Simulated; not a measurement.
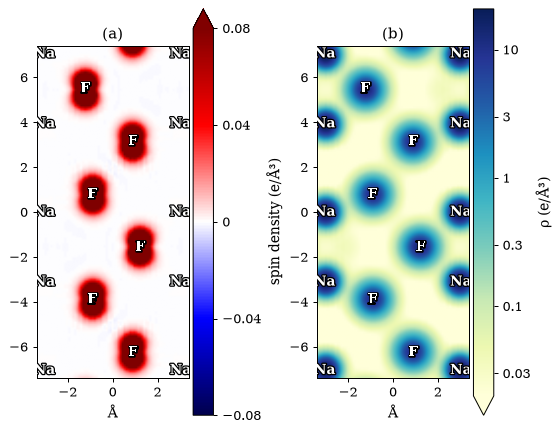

The picture shows: Na$_{2}$F$_{3}$. (a) magnetisation density (up minus down); (b) valence charge density (pseudo) on the (010) plane of the conventional cell.

Space group R-3c; started from the corundum_167 prototype, which need not be the ambient phase; spin-polarised.

Theory: DFT PBE, scalar-relativistic, plane waves, PAW.

The density is the valence pseudo-density of a PAW calculation; it isn't the true density close to the nuclei.

Input

```
crystal:
  lattice:
    - [2.8707309604, 1.6574172927, 5.2251614474]
    - [-2.8707309604, 1.6574172927, 5.2251614474]
    - [0.0, -3.3148345856, 5.2251614474]
  atoms:
    - { symbol: Na, position: [0.85218, 0.85218, 0.85218] }
    - { symbol: Na, position: [0.64782, 0.64782, 0.64782] }
    - { symbol: Na, position: [0.14782, 0.14782, 0.14782] }
    - { symbol: Na, position: [0.35218, 0.35218, 0.35218] }
    - { symbol: F, position: [0.05625, 0.44375, 0.75], spin: 0.35 }
    - { symbol: F, position: [0.75, 0.05625, 0.44375], spin: 0.35 }
    - { symbol: F, position: [0.44375, 0.75, 0.05625], spin: 0.35 }
    - { symbol: F, position: [0.94375, 0.55625, 0.25], spin: 0.35 }
    - { symbol: F, position: [0.25, 0.94375, 0.55625], spin: 0.35 }
    - { symbol: F, position: [0.55625, 0.25, 0.94375], spin: 0.35 }
basis:
  ecutwfc: 420
kpoints:
  mp_grid: { grid: [12, 12, 12] }
hamiltonian:
  xc: pbe
scf:
  occupations: { method: gaussian, width: 0.1 }
output:
  forces: true
  stress: true
  eigenvalues: true
  populations: true
  write_density: true
  write_potential: true
  elf: true
  volumetric_format: npy
magnetization:
  spin_polarized: true
relax:
  adjacent_minimum: "off"
  f_tol: 0.01
  max_steps: 80
  cell: { stress_tol: 0.05 }
```

Run with:

```sh
dft run input.yaml --threads 1 --pin off --max-ram 2560MiB --backend cpu --events-out ev --progress --plain --runs-dir out
```

Below, planes, directions and counts refer to the conventional cell (a = 6.06 Å, b = 6.06 Å, c = 14.10 Å, α = 90.00°, β = 90.00°, γ = 120.00°).

The fields are those of the relaxed geometry.

> What do the fields say about this system?

The plane passes through Na and F nuclei. Na–F (2.28 Å): the density is about 0.15 e/Å³ at the midpoint. Na–F (2.38 Å): the density is about 0.11 e/Å³ at the midpoint. Between the atoms the lowest density in this plane is 0.004 e/Å³. The largest spin moments sit on F: +0.3 μB (×18) in one cell of 30 atoms: parallel main moments (a ferromagnetic arrangement) in this solution. The cell of the calculation (10 atoms) carries 2.0 μB of net spin moment.

Timing: the PBE cell relaxation behind this (10 atoms in its input) took 20 min of wall time on one thread of AMD EPYC 9R45 (Zen 5), with a peak memory of 1.8 GiB. The host was shared, so the time is rough. The program was a development build.
